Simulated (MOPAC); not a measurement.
**C₇H₁₆S: geometry relaxation (part 1 of 2)**

The run: geometry relaxation of C₇H₁₆S (1-heptanethiol), SMILES CCCCCCCS. Method and program: PM6-D3H4, closed shell, dispersion D3H4 (MOPAC 23.2.5).

The atoms were displaced at random from an optimised geometry.

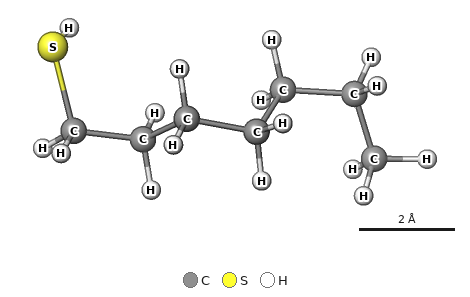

*The structure as given in the input (ball-and-stick view, seen at a tilt).*

Bond lengths as drawn: C–C 1.51 to 1.54 Å, C–H 1.07 to 1.14 Å, C–S 1.85 Å and H–S 1.32 Å.

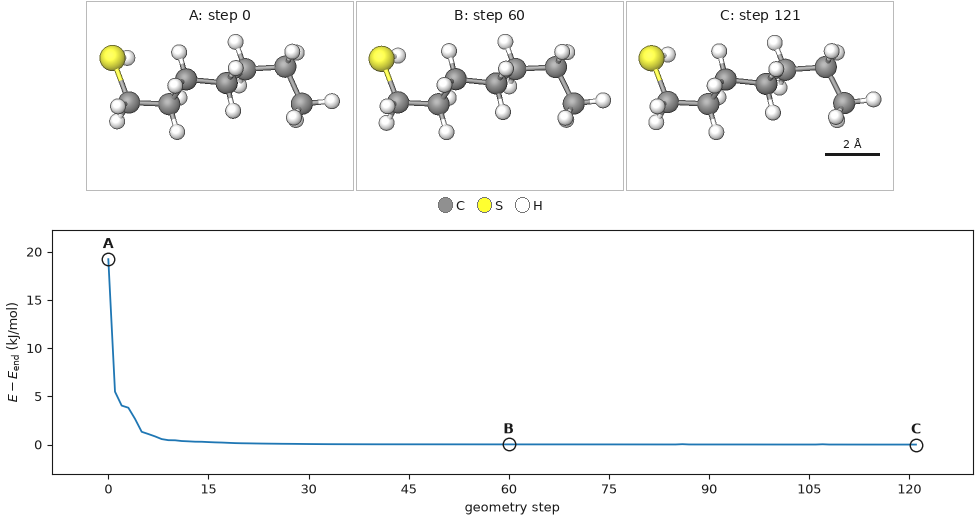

*Frames of the relaxation (ball-and-stick view, seen at a tilt) above the curves, on which the letters mark them (steps are counted from 0).*

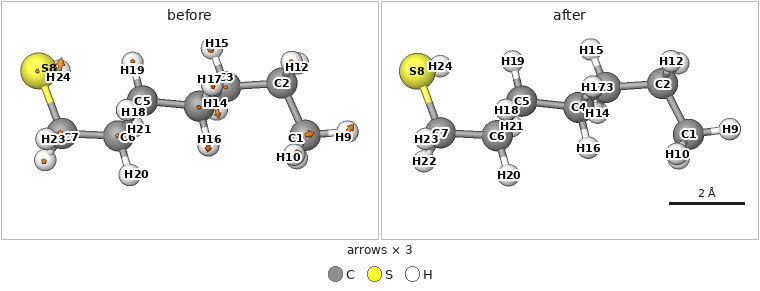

*Before (left) and after (right) the relaxation, at one scale (ball-and-stick view, seen at a tilt). The orange arrows give the displacements, magnified 3 times.*

The energy falls by 19.2 kJ/mol in 121 geometry steps. The largest force component goes from 1.4 to 0.00027 eV/Å. The atom that moves furthest after the best rigid fit is H24 (0.13 Å). By element the largest moves are H 0.13 Å, C 0.09 Å, S 0.04 Å. Among the contacts that change: C1–H10 1.072 → 1.112 Å, C4–H16 1.082 → 1.115 Å, C7–S8 1.850 → 1.825 Å, S8–H24 1.323 → 1.349 Å. Among the angles that change: C7–S8–H24 95.6° → 100.1°, H9–C1–H11 106.1° → 108.9°, C1–C2–C3 110.6° → 113.4°. (Atoms are counted from 1 in the order of the input.)

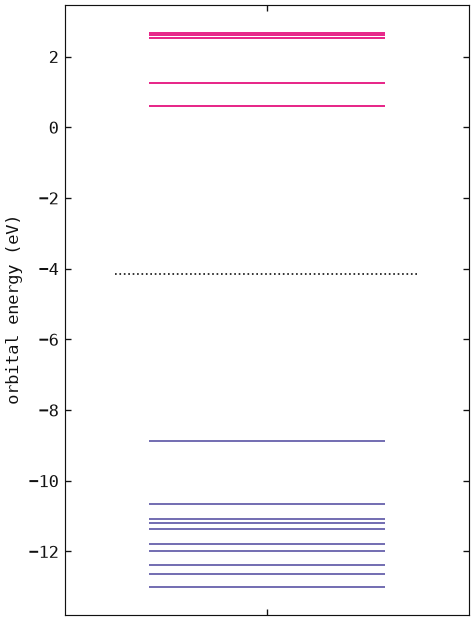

*Orbital energies near the frontier; the dotted line parts filled from empty levels, and levels within 0.02 eV of each other stand side by side.*

Highest filled −8.88 eV, lowest empty 0.60 eV, 9.48 eV apart.

These pictures come from the run below.

Input (mol.mop):
```
GNORM=0.02 CYCLES=300 PRECISE DISP GRADIENTS PM6-D3H4 AUX(PRECISION=9) THREADS=1

CCCCCCCS
C     -2.118649     2.515271     0.309563
C     -0.684429     2.494980     0.841573
C     -0.090446     1.100391     0.728002
C      0.165860     0.684035    -0.715282
C      0.994630    -0.600736    -0.829945
C      0.225247    -1.846978    -0.357544
C      1.003356    -3.130154    -0.559429
S      2.554603    -3.169453     0.448735
H     -2.570189     3.541902     0.489361
H     -2.155882     2.336006    -0.747108
H     -2.765995     1.806145     0.822781
H     -0.082859     3.224645     0.290634
H     -0.697451     2.796524     1.904260
H     -0.732924     0.380664     1.245092
H      0.881139     1.120549     1.267792
H     -0.776874     0.532578    -1.225010
H      0.720474     1.475517    -1.229991
H      1.267708    -0.745677    -1.872056
H      1.895166    -0.513272    -0.239614
H     -0.721749    -1.924432    -0.931696
H     -0.035909    -1.727858     0.690269
H      0.430384    -4.013688    -0.283494
H      1.369737    -3.227489    -1.598804
H      1.950400    -3.064408     1.621202
```

Run as:
```bash
mopac mol.mop
```

Log:
```
MOPAC v23.2.5
PM6-D3H4 CALCULATION RESULTS

 *  PM6-D3H4   - CORRECT DISPERSION AND HYDROGEN BOND TERMS USING THE D3H4 METHOD
 *  PRECISE    - TIGHTER CRITERIA TO BE USED
 *  THREADS=1  - MULTI-THREADING NOT USED
 *  CYCLES=    - DO A MAXIMUM OF 300 STEPS
 *  GNORM      - EXIT WHEN GRADIENT NORM DROPS BELOW 0.020
 *  AUX        - OUTPUT AUXILIARY INFORMATION
 *  GRADIENTS  - ALL GRADIENTS TO BE PRINTED
 *  DISP       - PRINT DISPERSION AND HYDROGEN BOND ENERGIES
GNORM=0.02 CYCLES=300 PRECISE DISP GRADIENTS PM6-D3H4 AUX(PRECISION=9) THREADS=1

 CCCCCCCS
   ATOM   CHEMICAL          X               Y               Z
  NUMBER   SYMBOL      (ANGSTROMS)     (ANGSTROMS)     (ANGSTROMS)

     1       C         -2.11864900  *   2.51527100  *   0.30956300  *
     2       C         -0.68442900  *   2.49498000  *   0.84157300  *
     3       C         -0.09044600  *   1.10039100  *   0.72800200  *
     4       C          0.16586000  *   0.68403500  *  -0.71528200  *
     5       C          0.99463000  *  -0.60073600  *  -0.82994500  *
     6       C          0.22524700  *  -1.84697800  *  -0.35754400  *
     7       C          1.00335600  *  -3.13015400  *  -0.55942900  *
     8       S          2.55460300  *  -3.16945300  *   0.44873500  *
     9       H         -2.57018900  *   3.54190200  *   0.48936100  *
    10       H         -2.15588200  *   2.33600600  *  -0.74710800  *
    11       H         -2.76599500  *   1.80614500  *   0.82278100  *
    12       H         -0.08285900  *   3.22464500  *   0.29063400  *
    13       H         -0.69745100  *   2.79652400  *   1.90426000  *
    14       H         -0.73292400  *   0.38066400  *   1.24509200  *
    15       H          0.88113900  *   1.12054900  *   1.26779200  *
    16       H         -0.77687400  *   0.53257800  *  -1.22501000  *
    17       H          0.72047400  *   1.47551700  *  -1.22999100  *
    18       H          1.26770800  *  -0.74567700  *  -1.87205600  *
    19       H          1.89516600  *  -0.51327200  *  -0.23961400  *
    20       H         -0.72174900  *  -1.92443200  *  -0.93169600  *
    21       H         -0.03590900  *  -1.72785800  *   0.69026900  *
    22       H          0.43038400  *  -4.01368800  *  -0.28349400  *
    23       H          1.36973700  *  -3.22748900  *  -1.59880400  *
    24       H          1.95040000  *  -3.06440800  *   1.62120200  *

          CARTESIAN COORDINATES

    NO.       ATOM           X           Y           Z

     1         C         -2.1186      2.5153      0.3096
     2         C         -0.6844      2.4950      0.8416
     3         C         -0.0904      1.1004      0.7280
     4         C          0.1659      0.6840     -0.7153
     5         C          0.9946     -0.6007     -0.8299
     6         C          0.2252     -1.8470     -0.3575
     7         C          1.0034     -3.1302     -0.5594
     8         S          2.5546     -3.1695      0.4487
     9         H         -2.5702      3.5419      0.4894
    10         H         -2.1559      2.3360     -0.7471
    11         H         -2.7660      1.8061      0.8228
    12         H         -0.0829      3.2246      0.2906
    13         H         -0.6975      2.7965      1.9043
    14         H         -0.7329      0.3807      1.2451
    15         H          0.8811      1.1205      1.2678
    16         H         -0.7769      0.5326     -1.2250
    17         H          0.7205      1.4755     -1.2300
    18         H          1.2677     -0.7457     -1.8721
    19         H          1.8952     -0.5133     -0.2396
    20         H         -0.7217     -1.9244     -0.9317
    21         H         -0.0359     -1.7279      0.6903
    22         H          0.4304     -4.0137     -0.2835
    23         H          1.3697     -3.2275     -1.5988
    24         H          1.9504     -3.0644      1.6212

           Empirical Formula: C7 H16 S  =    24 atoms

      MOLECULAR POINT GROUP   :   C1

      RHF CALCULATION, NO. OF DOUBLY OCCUPIED LEVELS = 25

          Geometry optimization using EF

          DIAGONAL MATRIX USED AS START HESSIAN

 CYCLE:     1 TIME:   0.016 TIME LEFT:  2.00D  GRAD.:    85.902 HEAT: -14.95268
 CYCLE:     2 TIME:   0.016 TIME LEFT:  2.00D  GRAD.:    43.909 HEAT: -18.23776
 CYCLE:     3 TIME:   0.016 TIME LEFT:  2.00D  GRAD.:    39.400 HEAT: -18.58354
 CYCLE:     4 TIME:   0.008 TIME LEFT:  2.00D  GRAD.:    39.584 HEAT: -18.63638
 CYCLE:     5 TIME:   0.008 TIME LEFT:  2.00D  GRAD.:    35.387 HEAT: -18.91223
 CYCLE:     6 TIME:   0.008 TIME LEFT:  2.00D  GRAD.:    19.751 HEAT: -19.23318
 CYCLE:     7 TIME:   0.008 TIME LEFT:  2.00D  GRAD.:    16.989 HEAT: -19.28865
 CYCLE:     8 TIME:   0.008 TIME LEFT:  2.00D  GRAD.:    14.454 HEAT: -19.34714
 CYCLE:     9 TIME:   0.016 TIME LEFT:  2.00D  GRAD.:     8.614 HEAT: -19.41412
 CYCLE:    10 TIME:   0.016 TIME LEFT:  2.00D  GRAD.:     3.905 HEAT: -19.44097
[... 102 lines of further cycles ...]
 CYCLE:   113 TIME:   0.008 TIME LEFT:  2.00D  GRAD.:     0.153 HEAT: -19.54928
 CYCLE:   114 TIME:   0.008 TIME LEFT:  2.00D  GRAD.:     0.216 HEAT: -19.54947
 CYCLE:   115 TIME:   0.008 TIME LEFT:  2.00D  GRAD.:     0.101 HEAT: -19.54956
 CYCLE:   116 TIME:   0.008 TIME LEFT:  2.00D  GRAD.:     0.063 HEAT: -19.54958
 CYCLE:   117 TIME:   0.008 TIME LEFT:  2.00D  GRAD.:     0.052 HEAT: -19.54959
 CYCLE:   118 TIME:   0.008 TIME LEFT:  2.00D  GRAD.:     0.040 HEAT: -19.54959
 CYCLE:   119 TIME:   0.008 TIME LEFT:  2.00D  GRAD.:     0.041 HEAT: -19.54960
 CYCLE:   120 TIME:   0.008 TIME LEFT:  2.00D  GRAD.:     0.024 HEAT: -19.54960
 CYCLE:   121 TIME:   0.008 TIME LEFT:  2.00D  GRAD.:     0.022 HEAT: -19.54960
 CYCLE:   122 TIME:   0.008 TIME LEFT:  2.00D  GRAD.:     0.018 HEAT: -19.54961

     GRADIENT =  0.01811 IS LESS THAN CUTOFF =  0.02000

 -------------------------------------------------------------------------------
 GNORM=0.02 CYCLES=300 PRECISE DISP GRADIENTS PM6-D3H4 AUX(PRECISION=9) THREADS=1

 CCCCCCCS

     GEOMETRY OPTIMISED USING EIGENVECTOR FOLLOWING (EF).
     SCF FIELD WAS ACHIEVED

                              PM6-D3H4 CALCULATION

          FINAL HEAT OF FORMATION =        -19.54961 KCAL/MOL =     -81.79555 KJ/MOL

          TOTAL ENERGY            =     -28835.77373 KCAL/MOL = ELECTRONIC ENERGY + CORE-CORE REPULSION
          ENERGY OF ATOMS         =      28802.80714 KCAL/MOL
                              SUM =        -32.96658 KCAL/MOL
          DISPERSION ENERGY       =         -3.04519 KCAL/MOL
          H - H CORRECTION ENERGY =         16.46216 KCAL/MOL
                              SUM =        -19.54961 KCAL/MOL = FINAL HEAT OF FORMATION

          TOTAL ENERGY            =      -1250.43750 EV
          ELECTRONIC ENERGY       =      -6606.36232 EV
          CORE-CORE REPULSION     =       5355.92482 EV
          COSMO AREA              =        194.03 SQUARE ANGSTROMS
          COSMO VOLUME            =        196.35 CUBIC ANGSTROMS

          GRADIENT NORM           =          0.01811          =       0.00370 PER ATOM
          IONIZATION POTENTIAL    =          8.883899 EV
          HOMO LUMO ENERGIES (EV) =         -8.884  0.602
          NO. OF FILLED LEVELS    =         25
          MOLECULAR WEIGHT        =        132.2634         POINT GROUP:  C1

          MOLECULAR DIMENSIONS (Angstroms)

            Atom       Atom       Distance
            H     9    S     8     8.52237
            H    20    H    13     4.01201
            H    17    H    11     3.23750

          SCF CALCULATIONS        =        129

          WALL-CLOCK TIME         =      1.000 SECONDS
          COMPUTATION TIME        =      0.986 SECONDS

       FINAL  POINT  AND  DERIVATIVES

   PARAMETER     ATOM    TYPE            VALUE        GRADIENT
      1          1  C    CARTESIAN X    -2.135779     -0.002697  KCAL/ANGSTROM
      2          1  C    CARTESIAN Y     2.610544     -0.002659  KCAL/ANGSTROM
      3          1  C    CARTESIAN Z     0.311553      0.001853  KCAL/ANGSTROM
      4          2  C    CARTESIAN X    -0.704594      0.002271  KCAL/ANGSTROM
      5          2  C    CARTESIAN Y     2.506472      0.001182  KCAL/ANGSTROM
      6          2  C    CARTESIAN Z     0.846012     -0.000210  KCAL/ANGSTROM
      7          3  C    CARTESIAN X    -0.114343     -0.000720  KCAL/ANGSTROM
      8          3  C    CARTESIAN Y     1.089558      0.001342  KCAL/ANGSTROM
      9          3  C    CARTESIAN Z     0.737391     -0.000358  KCAL/ANGSTROM
     10          4  C    CARTESIAN X     0.142648     -0.000300  KCAL/ANGSTROM
     11          4  C    CARTESIAN Y     0.658994      0.000572  KCAL/ANGSTROM
     12          4  C    CARTESIAN Z    -0.715734     -0.000807  KCAL/ANGSTROM
     13          5  C    CARTESIAN X     0.993848     -0.000739  KCAL/ANGSTROM
     14          5  C    CARTESIAN Y    -0.616844      0.000748  KCAL/ANGSTROM
     15          5  C    CARTESIAN Z    -0.823158     -0.000715  KCAL/ANGSTROM
     16          6  C    CARTESIAN X     0.244521     -0.000220  KCAL/ANGSTROM
     17          6  C    CARTESIAN Y    -1.873117      0.000635  KCAL/ANGSTROM
     18          6  C    CARTESIAN Z    -0.350732     -0.001225  KCAL/ANGSTROM
     19          7  C    CARTESIAN X     1.042420      0.000388  KCAL/ANGSTROM
     20          7  C    CARTESIAN Y    -3.152722      0.001321  KCAL/ANGSTROM
     21          7  C    CARTESIAN Z    -0.567186     -0.001522  KCAL/ANGSTROM
     22          8  S    CARTESIAN X     2.566831     -0.004916  KCAL/ANGSTROM
     23          8  S    CARTESIAN Y    -3.195229     -0.004318  KCAL/ANGSTROM
     24          8  S    CARTESIAN Z     0.435340      0.002857  KCAL/ANGSTROM
     25          9  H    CARTESIAN X    -2.539737     -0.000300  KCAL/ANGSTROM
     26          9  H    CARTESIAN Y     3.627360     -0.002261  KCAL/ANGSTROM
     27          9  H    CARTESIAN Z     0.513335      0.000525  KCAL/ANGSTROM
     28         10  H    CARTESIAN X    -2.152651     -0.004326  KCAL/ANGSTROM
     29         10  H    CARTESIAN Y     2.431069     -0.005865  KCAL/ANGSTROM
     30         10  H    CARTESIAN Z    -0.785810      0.001494  KCAL/ANGSTROM
     31         11  H    CARTESIAN X    -2.788408     -0.000256  KCAL/ANGSTROM
     32         11  H    CARTESIAN Y     1.858676     -0.001510  KCAL/ANGSTROM
     33         11  H    CARTESIAN Z     0.807223      0.003731  KCAL/ANGSTROM
     34         12  H    CARTESIAN X    -0.053800      0.000361  KCAL/ANGSTROM
     35         12  H    CARTESIAN Y     3.221178      0.001430  KCAL/ANGSTROM
     36         12  H    CARTESIAN Z     0.287498     -0.002047  KCAL/ANGSTROM
     37         13  H    CARTESIAN X    -0.702859      0.001840  KCAL/ANGSTROM
     38         13  H    CARTESIAN Y     2.802377      0.003512  KCAL/ANGSTROM
     39         13  H    CARTESIAN Z     1.923963     -0.000896  KCAL/ANGSTROM
     40         14  H    CARTESIAN X    -0.815295      0.003348  KCAL/ANGSTROM
     41         14  H    CARTESIAN Y     0.367707     -0.000266  KCAL/ANGSTROM
     42         14  H    CARTESIAN Z     1.217231      0.001529  KCAL/ANGSTROM
     43         15  H    CARTESIAN X     0.851507      0.004698  KCAL/ANGSTROM
     44         15  H    CARTESIAN Y     1.067585      0.003771  KCAL/ANGSTROM
     45         15  H    CARTESIAN Z     1.297619     -0.001052  KCAL/ANGSTROM
     46         16  H    CARTESIAN X    -0.834272      0.001374  KCAL/ANGSTROM
     47         16  H    CARTESIAN Y     0.496526      0.001426  KCAL/ANGSTROM
     48         16  H    CARTESIAN Z    -1.228056     -0.000838  KCAL/ANGSTROM
     49         17  H    CARTESIAN X     0.681667     -0.000076  KCAL/ANGSTROM
     50         17  H    CARTESIAN Y     1.481587      0.000796  KCAL/ANGSTROM
     51         17  H    CARTESIAN Z    -1.245649     -0.000198  KCAL/ANGSTROM
     52         18  H    CARTESIAN X     1.291598      0.001275  KCAL/ANGSTROM
     53         18  H    CARTESIAN Y    -0.751973     -0.001722  KCAL/ANGSTROM
     54         18  H    CARTESIAN Z    -1.891065     -0.000706  KCAL/ANGSTROM
     55         19  H    CARTESIAN X     1.925711      0.001022  KCAL/ANGSTROM
     56         19  H    CARTESIAN Y    -0.493405      0.000769  KCAL/ANGSTROM
     57         19  H    CARTESIAN Z    -0.219186      0.000774  KCAL/ANGSTROM
     58         20  H    CARTESIAN X    -0.714269      0.000318  KCAL/ANGSTROM
     59         20  H    CARTESIAN Y    -1.956819      0.000593  KCAL/ANGSTROM
     60         20  H    CARTESIAN Z    -0.923648     -0.001970  KCAL/ANGSTROM
     61         21  H    CARTESIAN X    -0.014171     -0.000906  KCAL/ANGSTROM
     62         21  H    CARTESIAN Y    -1.763931      0.000498  KCAL/ANGSTROM
     63         21  H    CARTESIAN Z     0.729769     -0.001526  KCAL/ANGSTROM
     64         22  H    CARTESIAN X     0.424944      0.000918  KCAL/ANGSTROM
     65         22  H    CARTESIAN Y    -4.045279      0.001523  KCAL/ANGSTROM
     66         22  H    CARTESIAN Z    -0.314649     -0.001568  KCAL/ANGSTROM
     67         23  H    CARTESIAN X     1.390952      0.003954  KCAL/ANGSTROM
     68         23  H    CARTESIAN Y    -3.231659      0.000017  KCAL/ANGSTROM
     69         23  H    CARTESIAN Z    -1.625519      0.000330  KCAL/ANGSTROM
     70         24  H    CARTESIAN X     2.047973     -0.006311  KCAL/ANGSTROM
     71         24  H    CARTESIAN Y    -2.988895     -0.001534  KCAL/ANGSTROM
     72         24  H    CARTESIAN Z     1.662895      0.002549  KCAL/ANGSTROM

   ATOM   CHEMICAL          X               Y               Z
  NUMBER   SYMBOL      (ANGSTROMS)     (ANGSTROMS)     (ANGSTROMS)

     1       C         -2.13577928  *   2.61054405  *   0.31155326  *
     2       C         -0.70459388  *   2.50647230  *   0.84601222  *
     3       C         -0.11434267  *   1.08955766  *   0.73739135  *
     4       C          0.14264785  *   0.65899436  *  -0.71573377  *
     5       C          0.99384805  *  -0.61684409  *  -0.82315798  *
     6       C          0.24452051  *  -1.87311683  *  -0.35073250  *
     7       C          1.04241995  *  -3.15272199  *  -0.56718613  *
     8       S          2.56683147  *  -3.19522874  *   0.43534030  *
     9       H         -2.53973709  *   3.62736003  *   0.51333512  *
    10       H         -2.15265062  *   2.43106937  *  -0.78581007  *
    11       H         -2.78840767  *   1.85867650  *   0.80722273  *
    12       H         -0.05379973  *   3.22117840  *   0.28749836  *
    13       H         -0.70285851  *   2.80237663  *   1.92396315  *
    14       H         -0.81529466  *   0.36770696  *   1.21723114  *
    15       H          0.85150705  *   1.06758460  *   1.29761867  *
    16       H         -0.83427150  *   0.49652554  *  -1.22805621  *
    17       H          0.68166725  *   1.48158683  *  -1.24564927  *
    18       H          1.29159750  *  -0.75197300  *  -1.89106518  *
    19       H          1.92571114  *  -0.49340470  *  -0.21918622  *
    20       H         -0.71426940  *  -1.95681942  *  -0.92364801  *
    21       H         -0.01417067  *  -1.76393134  *   0.72976922  *
    22       H          0.42494385  *  -4.04527921  *  -0.31464913  *
    23       H          1.39095177  *  -3.23165903  *  -1.62551935  *
    24       H          2.04797277  *  -2.98889546  *   1.66289487  *

                             CARTESIAN COORDINATES
```

Hardware used: one thread of Arm Neoverse V1. The host was shared with other jobs.
